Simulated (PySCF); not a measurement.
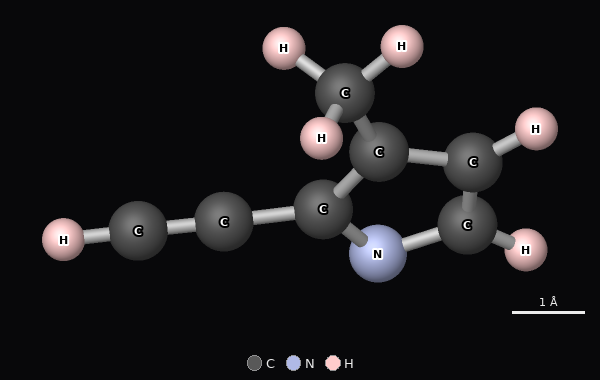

**Figure 1.** The structure as given in the input (ball-and-stick view, seen at a tilt). Bond lengths as drawn: C–C 1.21 to 1.50 Å, C–H 1.05 to 1.10 Å and C–N 1.34 to 1.36 Å.

**NMR shielding calculation of C7H6N (charge −1)**

- system: C7H6N, charge −1, SMILES C#Cc1[n-]ccc1C
- method: GIAO BHandHLYP/6-31G NMR shielding, non-relativistic, gas phase (PySCF 2.14.0)

The geometry comes from this level: GFN2-xTB. It belongs to a series of runs on one base structure; here: BHandHLYP/6-31G; grid level 1; aux def2-universal-jkfit. Figures and captions count atoms from 1; the log counts them from 0 in places.

## Input file
```
{"job": {"kind": "nmr", "xc": "BHandHLYP", "basis": "6-31G", "pop": false, "scf": {"aux": "def2-universal-jkfit"}, "grid": 1}, "charge": -1, "multiplicity": 1}
C      2.803643    -1.204502     0.332340
C      1.611502    -1.045204     0.233351
C      0.233402    -0.830346     0.119243
N     -0.676981    -1.843910     0.193723
C     -1.868224    -1.256521     0.046309
C     -1.764344     0.120597    -0.123652
C     -0.398754     0.409499    -0.076359
C      0.261373     1.745421    -0.214453
H      3.840731    -1.355831     0.415622
H     -2.774912    -1.850784     0.067677
H     -2.575148     0.825466    -0.259619
H      0.803738     1.827377    -1.163014
H      0.985573     1.913364     0.587805
H     -0.482276     2.544903    -0.181140
```

The first line tells a small driver script what to run in PySCF; the rest is the geometry in Å.

Run on 1 CPU thread, shared host.

Run as:
```bash
OMP_NUM_THREADS=1 python <driver script> task.json out
```

## Output
```
final grid: 56216 points
cycle   1  E = -324.6658897983  dE =  1.814e+00  |g| = 4.540e-01  |ddm| = 5.372e+00
cycle   2  E = -324.7002126284  dE = -3.432e-02  |g| = 3.866e-01  |ddm| = 1.574e+00
cycle   3  E = -324.7354820647  dE = -3.527e-02  |g| = 1.025e-01  |ddm| = 7.459e-01
cycle   4  E = -324.7376567224  dE = -2.175e-03  |g| = 4.444e-02  |ddm| = 1.861e-01
cycle   5  E = -324.7381283618  dE = -4.716e-04  |g| = 1.356e-02  |ddm| = 1.120e-01
cycle   6  E = -324.7381764890  dE = -4.813e-05  |g| = 2.695e-03  |ddm| = 2.653e-02
cycle   7  E = -324.7381786926  dE = -2.204e-06  |g| = 1.892e-03  |ddm| = 7.208e-03
cycle   8  E = -324.7381798320  dE = -1.139e-06  |g| = 4.575e-04  |ddm| = 3.767e-03
cycle   9  E = -324.7381799376  dE = -1.056e-07  |g| = 1.268e-04  |ddm| = 1.374e-03
cycle  10  E = -324.7381799441  dE = -6.440e-09  |g| = 4.256e-05  |ddm| = 2.996e-04
cycle  11  E = -324.7381799449  dE = -8.725e-10  |g| = 1.732e-05  |ddm| = 1.332e-04
converged SCF energy = -324.7381799449

GIAO shielding tensors (ppm)
atom      isotropic    diamagn.    paramagn.     s11        s22        s33       span
  0 C      133.246     294.305    -161.059     74.163    117.409    208.167    134.004
  1 C      115.333     253.977    -138.645     23.230     25.970    296.798    273.568
  2 C       86.833     263.418    -176.585     22.247     96.801    141.451    119.204
  3 N      -36.237     323.789    -360.026   -267.909    -79.814    239.013    506.922
  4 C       75.957     255.942    -179.985      1.280     83.324    143.268    141.988
  5 C       98.513     260.657    -162.144     33.549    105.863    156.126    122.577
  6 C       80.589     250.588    -169.999      4.781     71.428    165.557    160.776
  7 C      184.838     248.799     -63.961    177.510    178.614    198.391     20.880
  8 H       30.985      33.924      -2.940     27.327     28.295     37.331     10.004
  9 H       26.996      29.738      -2.741     25.035     26.632     29.323      4.289
 10 H       27.880      31.439      -3.558     26.159     28.027     29.454      3.295
 11 H       30.922      31.371      -0.450     26.489     29.206     37.069     10.580
 12 H       30.868      31.722      -0.854     25.917     30.558     36.127     10.210
 13 H       31.543      31.150       0.393     26.419     31.077     37.132     10.712
```

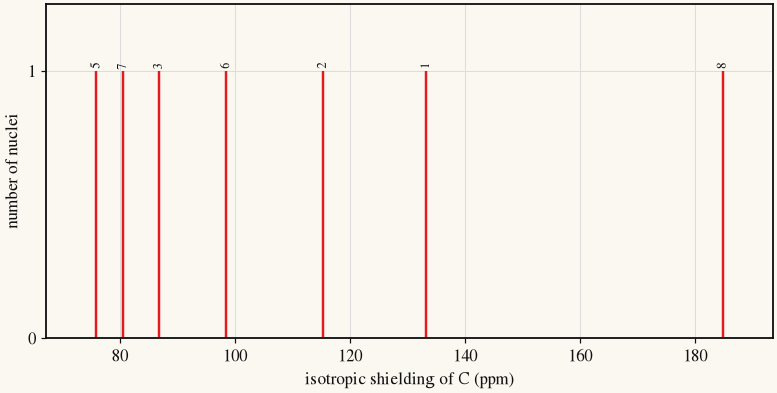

**Figure 2.** Isotropic shieldings of the carbon nuclei in this fixed geometry, labelled by atom number; shielding grows to the right, so chemical shift grows to the left. The least shielded is C5 (76.0 ppm), the most shielded C8 (184.8 ppm).

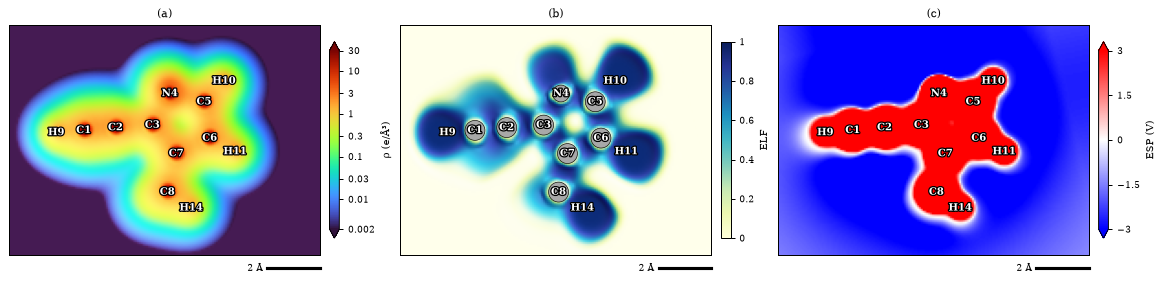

**Figure 3.** (a) total electron density; (b) ELF; (c) electrostatic potential on the plane of atoms C5, C6 and C7. Grey discs, where drawn, cover atomic cores. The section cuts through C, N and H sites. C–C (1.21 Å): ρ is about 2.6 e/Å³ halfway; the ELF peaks at about 0.85 between the atoms; a double or triple bond. C–N (1.34 Å): ρ at the midpoint is about 2.3 e/Å³; the ELF peaks at about 0.90 between the atoms, which marks a shared electron pair.

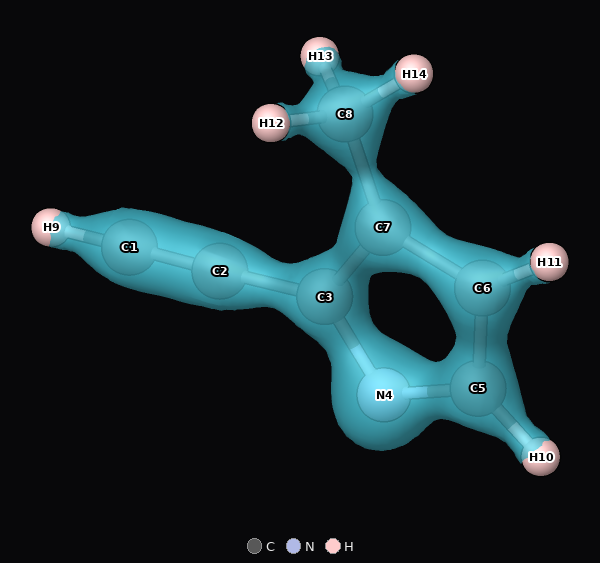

**Figure 4.** Isosurface of the electron density at 1.5 e/Å³ (cyan), seen at a tilt. At this value the surface is in one piece. On the grid the lowest density along these lines, outside the cores, is 2.6 e/Å³ (C–C, 1.21 Å), 2.2 e/Å³ (C–N, 1.34 Å), 1.8 e/Å³ (C–H, 1.05 Å) and 2 e/Å³ (C–C, 1.39 Å).

## Results in brief

- outcome: converged
- total energy: −324.738180 hartree
- HOMO: −0.94 eV
- LUMO: 6.83 eV
- isotropic shielding, C: 76.0 to 184.8 ppm
- isotropic shielding, N: −36.2 ppm
- isotropic shielding, H: 27.0 to 31.5 ppm
- wall time: 7.5 s
- peak memory: 0.46 GiB

## Remarks

Settings chosen away from the usual ones: BHandHLYP/6-31G; grid level 1; aux def2-universal-jkfit.

Hardware used: one thread of Arm Neoverse V2. The machine was shared with other jobs.
